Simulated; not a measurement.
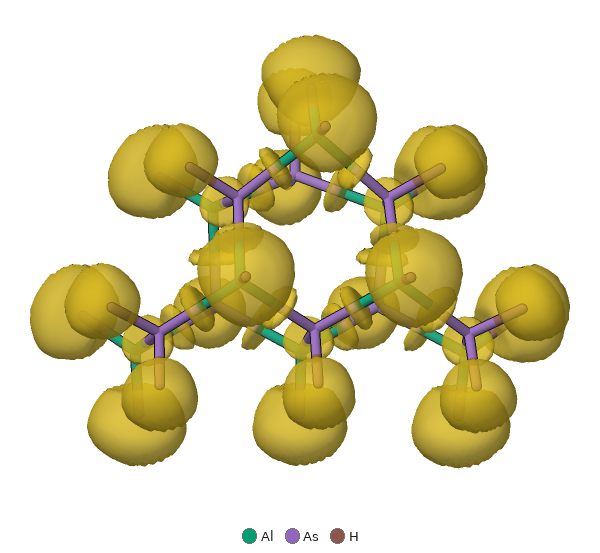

Al$_{8}$As$_{8}$H$_{22}$ (Al8As8 wurtzite off sphere). Isosurface of the electron localisation function at 0.85 (yellow), seen across its widest extent. Only the valence region is drawn (cores and ρ < 0.01 e/Å³ removed).

Geometry: PBE-D4/def2-SVP.

Method: RKS PBE0-D4/def2-SVP.

Input file:

```
crystal:
  periodic: [false, false, false]
  atoms:
    - {symbol: Al, position_ang: [0.534121, -4.508214, -1.463359]}
    - {symbol: As, position_ang: [0.509256, -4.230309, 1.080516]}
    - {symbol: As, position_ang: [0.543090, -2.038790, -1.961245]}
    - {symbol: Al, position_ang: [-1.558007, -0.897421, -1.281453]}
    - {symbol: Al, position_ang: [0.535508, -2.011675, 2.251715]}
    - {symbol: As, position_ang: [-1.377961, -0.796167, 1.222583]}
    - {symbol: As, position_ang: [-1.494381, 1.493605, -1.958621]}
    - {symbol: Al, position_ang: [-3.634014, 2.725159, -1.457421]}
    - {symbol: Al, position_ang: [-1.471940, 1.467608, 2.254335]}
    - {symbol: As, position_ang: [-3.408534, 2.553523, 1.085938]}
    - {symbol: Al, position_ang: [2.658629, -1.002559, -1.195942]}
    - {symbol: As, position_ang: [2.450861, -0.780561, 1.273648]}
    - {symbol: As, position_ang: [2.389574, 1.379808, -1.960559]}
    - {symbol: Al, position_ang: [0.462520, 2.804880, -1.193293]}
    - {symbol: Al, position_ang: [2.754609, 1.588048, 2.111584]}
    - {symbol: As, position_ang: [0.551514, 2.511343, 1.275954]}
    - {symbol: H, position_ang: [-0.872638, -5.161990, -1.859531]}
    - {symbol: H, position_ang: [1.962455, -5.139410, -1.820978]}
    - {symbol: H, position_ang: [-0.657225, -5.010648, 1.677074]}
    - {symbol: H, position_ang: [1.627896, -5.057421, 1.704855]}
    - {symbol: H, position_ang: [0.580670, -1.918122, -3.484090]}
    - {symbol: H, position_ang: [-2.882504, -1.660828, -1.745238]}
    - {symbol: H, position_ang: [0.493685, -2.129715, 3.843084]}
    - {symbol: H, position_ang: [-2.621902, -1.514144, 1.739678]}
    - {symbol: H, position_ang: [-1.372211, 1.467314, -3.481587]}
    - {symbol: H, position_ang: [-4.906392, 1.840476, -1.859380]}
    - {symbol: H, position_ang: [-3.460186, 4.278777, -1.807497]}
    - {symbol: H, position_ang: [-1.593574, 1.488967, 3.845845]}
    - {symbol: H, position_ang: [-4.665557, 1.925396, 1.678274]}
    - {symbol: H, position_ang: [-3.572068, 3.932284, 1.716425]}
    - {symbol: H, position_ang: [4.012071, -1.662687, -1.726203]}
    - {symbol: H, position_ang: [3.674158, -1.539575, 1.782454]}
    - {symbol: H, position_ang: [2.356543, 1.361997, -3.486918]}
    - {symbol: H, position_ang: [3.701414, 2.136145, -1.785652]}
    - {symbol: H, position_ang: [0.568983, 4.307452, -1.722120]}
    - {symbol: H, position_ang: [2.767921, 1.594399, 3.712372]}
    - {symbol: H, position_ang: [3.906846, 2.253445, 1.208157]}
    - {symbol: H, position_ang: [0.506768, 3.949623, 1.786607]}
basis:
  gaussian: {orbitals: def2-SVP, fitting: {mean_field: def2-universal-jkfit}, initial_orbitals: start.molden}
hamiltonian: {xc: pbe0, dispersion: d4}
scf: {omitted_lower_state_checks: [starts]}
output: {forces: true, orbitals: {seedname: orbitals}}
```

Run with:

```sh
dft run in.yaml --threads 2 --pin off --events-out ev --progress --plain --max-ram 20480MiB --backend cuda --devices 0, --max-vram 18GiB
```

> Identify the bonds, lone pairs and shells in this picture.

The ELF exceeds this value in 21 regions between bonded Al–As atoms (shared pairs) and 22 regions around hydrogen nuclei.

Values along some short contacts:
Al–As (2.48 Å): the ELF peaks at about 0.95 between the atoms; localised, covalent bonding. As–H (1.52 Å): the ELF climbs to about 1 towards the hydrogen, as it does in any bond to H.

The PBE0-D4/def2-SVP single point behind this (38 atoms in its input) took 6 s of wall time on one NVIDIA H100 GPU, with 2 threads of AMD EPYC 7R13. The host and GPU were shared, so the time is rough. The program was a development build.
